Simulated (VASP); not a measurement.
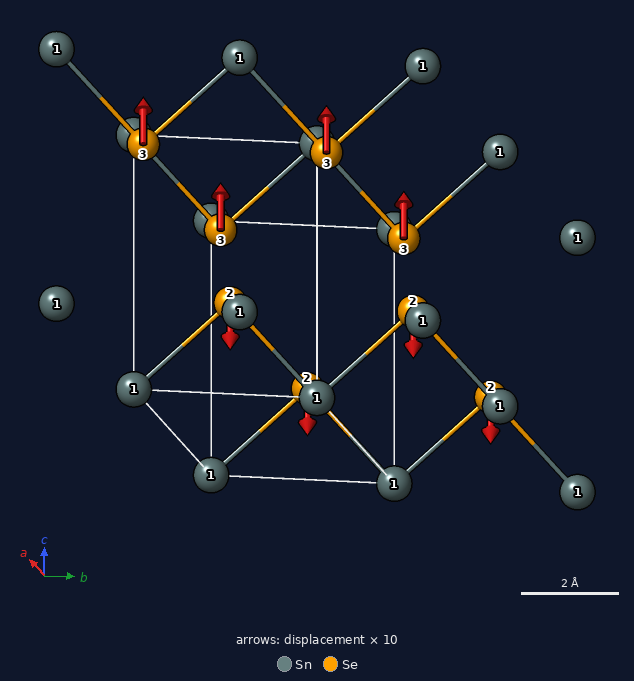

This is a relaxation of solid SnSe2 (a generated structure, set up in P-3m1). The starting structure is drawn; red arrows show the displacements (the part carried along by the change of the cell is left out), magnified 10 times.

Style: ball-and-stick. Shown: the cell of the calculation, repeated 2 × 2 × 1 with one cell outlined, from a free direction.

The run lets cell and atoms move.

All numbers below come from Kohn-Sham DFT of a periodic cell, PBE, VASP PAW PBE potentials, recommended in VASP 6.6.1.

The input:
```
PREC = Accurate
ENCUT = 600
EDIFF = 1E-6
ISMEAR = 0
SIGMA = 0.03
LREAL = F
LASPH = T
NELM = 80
ALGO = Normal
ISIF = 3
LWAVE = F
LCHARG = F
GGA = PE
IBRION = 2
NSW = 90
EDIFFG = -0.01
```

Command:
```bash
cat potpaw_PBE.64/Sn_d/POTCAR potpaw_PBE.64/Se/POTCAR > POTCAR
mpirun -np 1 vasp_std > vasp.out
```

Atoms of which element are displaced furthest, and by how much?

Answer. Selenium: up to 0.12 Å, against 0.00 Å for tin.

Describe the change and its energy.

Answer. The largest moves relative to the cell, 0.12 Å, are those of Se2 and Se3. Se3 goes along +c. Sn stays in place. The volume changes by +15.4 %, with a = b 3.809 → 3.875 Å (+1.7 %), c 6.142 → 6.848 Å (+11.5 %). Some distances before and after: Sn1–Se2 2.682 → 2.748 Å. The space group stays P-3m1 (No. 164). After 21 geometry steps the energy has fallen by 38.3 meV per atom. The largest force component goes from 0.73 to 0.0093 eV/Å. Pressure: 5.39 GPa at the start and −0.02 GPa at the end. The volume changes by over a tenth within one run on a fixed set of plane waves, so the end point should be relaxed again from the new cell.

Limits of the set-up: layers or molecules are held without a dispersion correction, so their spacing is unreliable.

Timing: the PBE cell relaxation behind this (3 atoms in its input) took 11 min of wall time on one MPI rank of Intel Xeon Platinum 8559C (Emerald Rapids). The host was shared with other jobs, which can slow a run.
